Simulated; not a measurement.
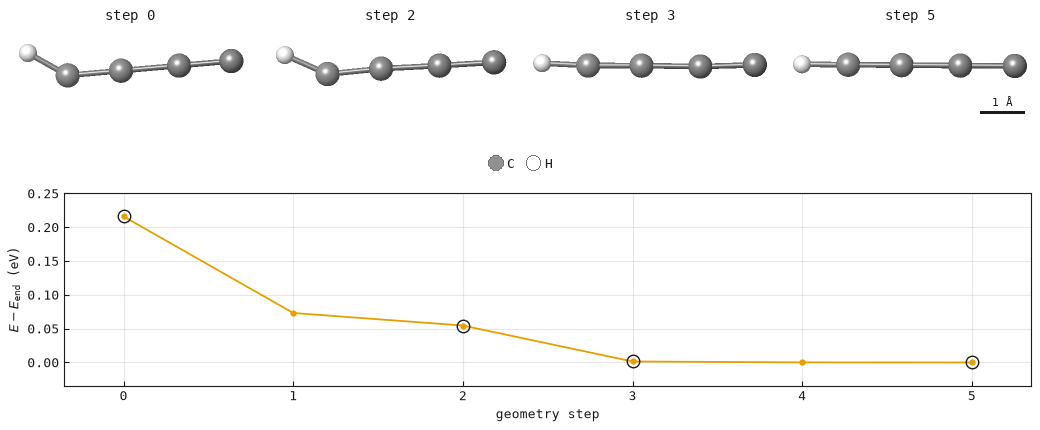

Frames of a relaxation of C₄H (charge −1), marked on the history of the run. Style: ball-and-stick. Shown face on.



All numbers below come from RKS PBE-D4/def2-SVPD. Set-up: force threshold 0.03 eV/Å; at most 250 steps.

### What happens along the run?

The energy falls by 0.216 eV in 5 geometry steps. Largest force component: 3.7 eV/Å at the start, 0.0055 eV/Å at the end. The largest move after the best rigid fit is that of the H atom, 0.29 Å. By element the largest moves are H 0.29 Å, C 0.25 Å. Near-neighbour distances that change, for instance: C–C 1.220 → 1.270 Å, C–H 1.060 → 1.076 Å, C–C 1.359 → 1.365 Å. Bond angles that change, for instance: C–C–H 145.7° → 179.8°. The run took 5.5 s on 2 threads of Arm Neoverse V2, on a shared host. From step 0 to 2: the H atom moves most (0.09 Å), energy −0.161 eV. From step 2 to 3: C and H atoms move most (0.20 Å), energy −0.053 eV. From step 3 to 5: the H atom moves most (0.03 Å), energy −0.001 eV.

```json
{"step": "0", "E − E(0), eV": "0.0000", "largest force component, eV/Å": "3.6925"}
{"step": "1", "E − E(0), eV": "-0.1428", "largest force component, eV/Å": "0.5409"}
{"step": "2", "E − E(0), eV": "-0.1614", "largest force component, eV/Å": "0.2579"}
{"step": "3", "E − E(0), eV": "-0.2146", "largest force component, eV/Å": "0.2511"}
{"step": "4", "E − E(0), eV": "-0.2159", "largest force component, eV/Å": "0.0782"}
{"step": "5", "E − E(0), eV": "-0.2160", "largest force component, eV/Å": "0.0055"}
```
